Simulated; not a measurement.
## Abstraction of H: B(CH3)2(SH) + Ge(OH)3 → B(CH2)(CH3)(SH) + GeH(OH)3

Species: B(CH3)2(SH), singlet; Ge(OH)3, doublet; B(CH2)(CH3)(SH), doublet; GeH(OH)3, singlet. A radical takes H: the energy is the difference in strength between the C–H bond broken and the Ge–H bond made.

Shapes, held fixed at every level: PBE0-D4/def2-TZVP. Flexible molecules stand in one conformer, not always the lowest. Programs: an electronic-structure code. Electronic energies: no zero-point or thermal term.

```csv
level,kind,ΔE (kJ/mol),less CCSD(T)/def2-TZVPP,core time (sum over the molecules)
MP2/def2-TZVPP,perturbation theory,+56.0,+9.8,–
PBE-D4/def2-TZVPP,GGA,+72.4,+26.2,26 s
r2SCAN-D4/def2-TZVPP,meta-GGA,+55.9,+9.7,45 s
B3LYP-D4/def2-TZVPP,global hybrid,+59.6,+13.4,40 s
wB97M-V/def2-TZVPP,range-separated hybrid,+59.1,+12.9,95 s
B2PLYP/def2-TZVPP,double hybrid,+55.9,+9.7,49 s
CCSD(T)/def2-TZVPP,coupled cluster or CI,+46.2,0.0,21 min
```

The highest level, CCSD(T)/def2-TZVPP, gives ΔE = +46.2 kJ/mol; the levels span +46.2 to +72.4. The column of differences is taken from that level and isn't an error. No measured value is set beside it here. Open shells run unrestricted. Relativity is left out for Ge. Outer-core shells of Ge are correlated in most correlated rows, in sets that cover them unevenly. CCSD(T)/def2-TZVPP lies outside the range of all other levels here, so it shouldn't be taken on trust. Core time is wall time times threads, on shared x86 and Arm servers, and rough.

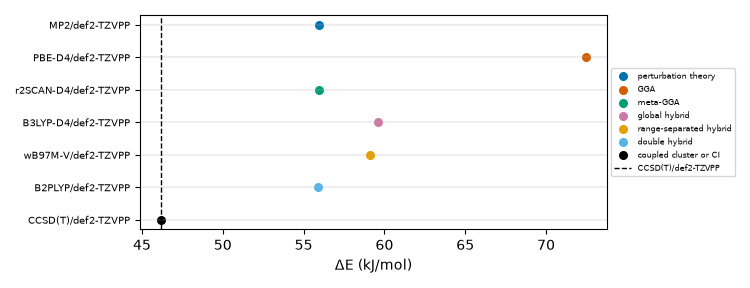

The values of the table, level by level.

Timing: 27 timed runs behind this (inputs of 7 to 11 atoms) needed 0.9 s to 2.7 min of wall time each (median 4.8 s), on 2 to 4 threads (processor not recorded). For example: PBE-D4/def2-TZVPP single point (4 runs), 0.9 to 3.6 s each; r2SCAN-D4/def2-TZVPP single point (4 runs), 1.6 to 6.5 s each; wB97M-V/def2-TZVPP single point (4 runs), 3.3 to 16 s each; CCSD(T)/def2-TZVPP single point (4 runs), 69 s to 2.5 min each. Each time covers all that its run computed. The program was a development build.
